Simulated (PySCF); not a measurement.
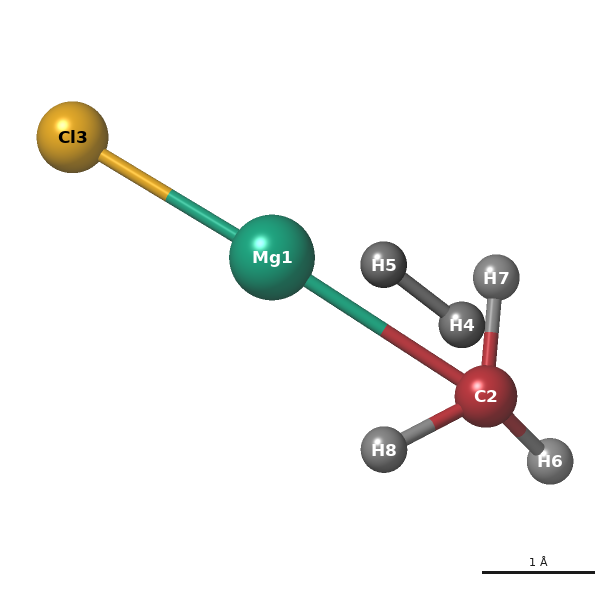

(Drawn from a calculation with PySCF.)

Atoms carry their numbers in the input. Geometry: start.

List the bonds and their lengths.

| bond | length (Å) |
| --- | --- |
| Mg1–C2 | 2.297 |
| Mg1–Cl3 | 2.153 |
| C2–H6 | 1.084 |
| C2–H7 | 1.082 |
| C2–H8 | 1.082 |
| H4–H5 | 0.932 |

The PBE0-D4/def2-SVP run behind this (8 atoms in its input) took 3.5 min (wall time) on 4 threads of Intel Xeon at 2.5 GHz. The host was shared with other jobs, which can slow a run.
